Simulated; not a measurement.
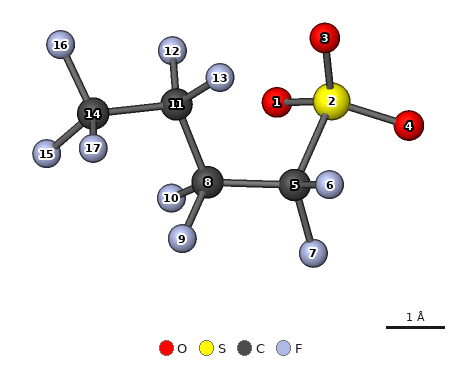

C₄SO₃F₉ (charge −1), before the relaxation. A ball-and-stick model, seen at a tilt.

The start comes from GFN2-xTB.

Method: RKS PBE0-D4/def2-TZVPD.

Input
```yaml
crystal:
  periodic: [false, false, false]
  atoms:
    - {symbol: O, position_ang: [-2.537870, 0.306840, 0.771770]}
    - {symbol: S, position_ang: [-1.553480, 0.778250, 1.713350]}
    - {symbol: O, position_ang: [-0.794920, -0.238000, 2.397610]}
    - {symbol: O, position_ang: [-1.922470, 1.926860, 2.497380]}
    - {symbol: C, position_ang: [-0.230840, 1.493290, 0.534260]}
    - {symbol: F, position_ang: [0.909310, 1.762220, 1.214810]}
    - {symbol: F, position_ang: [-0.651490, 2.675850, 0.023500]}
    - {symbol: C, position_ang: [0.073340, 0.551400, -0.621140]}
    - {symbol: F, position_ang: [1.110780, 1.020210, -1.396330]}
    - {symbol: F, position_ang: [-0.969240, 0.481270, -1.463810]}
    - {symbol: C, position_ang: [0.458920, -0.887370, -0.190100]}
    - {symbol: F, position_ang: [-0.612790, -1.614590, 0.138550]}
    - {symbol: F, position_ang: [1.318610, -0.886670, 0.843020]}
    - {symbol: C, position_ang: [1.177090, -1.651190, -1.349090]}
    - {symbol: F, position_ang: [0.561890, -1.514260, -2.521370]}
    - {symbol: F, position_ang: [1.225920, -2.958780, -1.085090]}
    - {symbol: F, position_ang: [2.437250, -1.245320, -1.507310]}
basis:
  gaussian: {orbitals: def2-TZVPD}
total_charge: -1
hamiltonian: {xc: pbe0, dispersion: d4}
relax: {f_tol: 0.005, max_steps: 150}
```

Question: Predict the outcome.

Answer: O1 moves most after the best rigid fit: 0.32 Å. By element the largest moves are O 0.32 Å, F 0.16 Å, S 0.15 Å, C 0.11 Å. Some distances before and after: S2–C5 1.911 → 1.860 Å, C5–C8 1.521 → 1.556 Å, C8–F9 1.377 → 1.361 Å, C11–F13 1.344 → 1.338 Å. Among the angles between lasting bonds that change: S2–C5–C8 112.0° → 118.3°, C5–C8–F9 111.5° → 107.0°, F7–C5–C8 108.4° → 104.4°. After 7 accepted moves (9 points after the start) the energy has fallen by 0.212 eV. The largest force component goes from 0.96 to 0.0041 eV/Å. The line search rejected the trial steps at points 4, 6 of the run, counted from 0. The run took about 25 s of wall time on a shared GPU.

History of the run:

```json
{"step": "0", "E − E(0), eV": "0.0000", "largest force component, eV/Å": "0.9589", "note": ""}
{"step": "1", "E − E(0), eV": "-0.1727", "largest force component, eV/Å": "0.7250", "note": ""}
{"step": "2", "E − E(0), eV": "-0.1994", "largest force component, eV/Å": "0.2959", "note": ""}
{"step": "3", "E − E(0), eV": "-0.2079", "largest force component, eV/Å": "0.0896", "note": ""}
{"step": "4", "E − E(0), eV": "-0.1601", "largest force component, eV/Å": "0.8604", "note": "rejected"}
{"step": "5", "E − E(0), eV": "-0.2113", "largest force component, eV/Å": "0.0429", "note": ""}
{"step": "6", "E − E(0), eV": "-0.2058", "largest force component, eV/Å": "0.2799", "note": "rejected"}
{"step": "7", "E − E(0), eV": "-0.2118", "largest force component, eV/Å": "0.0104", "note": ""}
{"step": "8", "E − E(0), eV": "-0.2119", "largest force component, eV/Å": "0.0052", "note": ""}
{"step": "9", "E − E(0), eV": "-0.2119", "largest force component, eV/Å": "0.0041", "note": ""}
```

Final geometry:

```xyz
17

O    -2.7119    0.5438    0.9073
S    -1.6113    0.9003    1.7741
O    -0.9710   -0.2043    2.4534
O    -1.7950    2.0953    2.5637
C    -0.2992    1.4428    0.5723
F     0.8464    1.7113    1.2341
F    -0.6876    2.5892   -0.0318
C     0.0648    0.4905   -0.6028
F     1.0992    1.0653   -1.2744
F    -0.9631    0.4082   -1.4545
C     0.5103   -0.9580   -0.2530
F    -0.5567   -1.7062    0.0236
F     1.3544   -0.9619    0.7851
C     1.2602   -1.6753   -1.4181
F     0.5926   -1.5868   -2.5644
F     1.3861   -2.9683   -1.1137
F     2.4818   -1.1860   -1.6008
```

After the run, drawn alike:

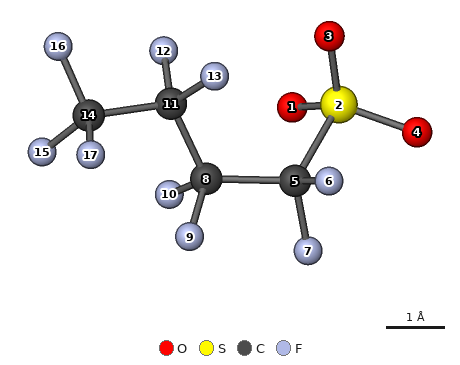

Hardware used: one NVIDIA H100 GPU, with 11 threads (processor not recorded). The program was a development build.
